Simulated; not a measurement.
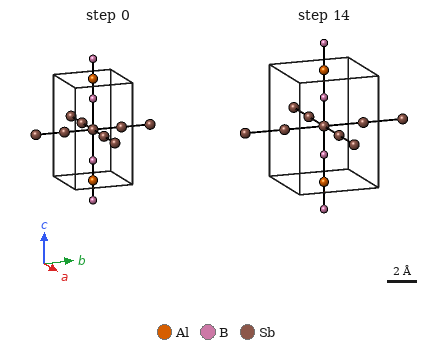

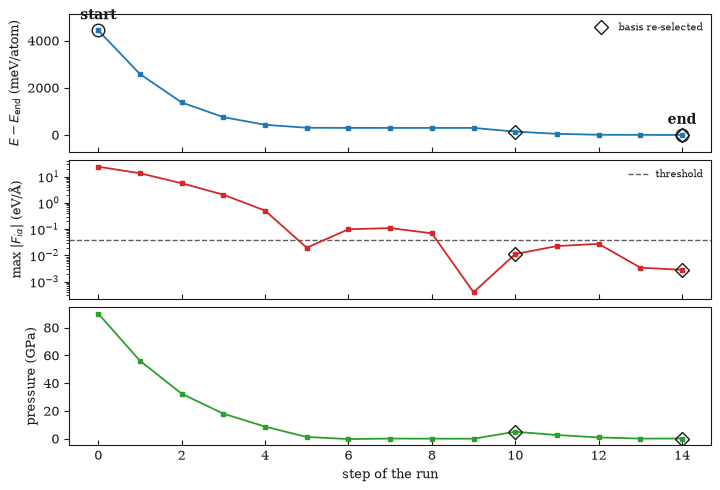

First and last geometry of a relaxation of crystalline AlB$_{2}$Sb$_{3}$ (a generated structure, set up in P4/mmm) (coarse preliminary run), with the history of the run. A ball-and-stick model of the cell of the calculation, seen slightly off an axis.

Method: DFT PBE, scalar-relativistic, plane waves, PAW.

Input
```yaml
crystal:
  lattice:
    - [4.29673189, 0.0, 0.0]
    - [0.0, 4.29673189, 0.0]
    - [0.0, 0.0, 7.34843893]
  atoms:
    - { symbol: Al, position: [0.5, 0.5, 0.0] }
    - { symbol: B, position: [0.5, 0.5, 0.80407099] }
    - { symbol: B, position: [0.5, 0.5, 0.19592901] }
    - { symbol: Sb, position: [0.5, 0.5, 0.5] }
    - { symbol: Sb, position: [0.5, 0.0, 0.5] }
    - { symbol: Sb, position: [0.0, 0.5, 0.5] }
basis:
  ecutwfc: 420
kpoints:
  mp_grid: { grid: [4, 4, 4] }
hamiltonian:
  xc: pbe
scf:
  occupations: { method: gaussian, width: 0.1 }
  lower_state_search: "off"
output:
  forces: true
  stress: true
  eigenvalues: true
relax:
  adjacent_minimum: "off"
  f_tol: 0.04
  max_steps: 70
  cell: { stress_tol: 0.4 }
```

Launched with:
```bash
dft run input.yaml --threads 1 --pin off --max-ram 2560MiB --backend cpu --events-out ev --progress --plain --runs-dir out
```

Read the history and describe the run.

Answer. It converged. The energy falls by 4440 meV per atom in 12 accepted moves (14 points after the start). Largest force component: 24 eV/Å at the start, 0.0028 eV/Å at the end. The pressure goes from 90.23 to 0.12 GPa. The SCF was repeated twice at an unchanged geometry on a basis and grid sized afresh for the cell, which shifted the energy by 156 meV per atom at most. The largest moves relative to the cell, 0.39 Å, are those of B2 and B3. B2 goes along −c. Sb and Al stay in place. The volume changes by +109.1 %, with a = b 4.297 → 5.925 Å (+37.9 %), c 7.348 → 8.080 Å (+10.0 %). Near-neighbour distances that change, for instance: Sb4–Sb5 2.148 → 2.962 Å, Al1–B2 1.440 → 1.972 Å, B2–Sb4 2.234 → 2.068 Å. The space group stays P4/mmm (No. 123).

The PBE cell relaxation behind this (6 atoms in its input) took 1.8 min of wall time on one thread of Arm Neoverse V2, with a peak memory of 0.51 GiB. The host was shared with other jobs. The program was a development build.
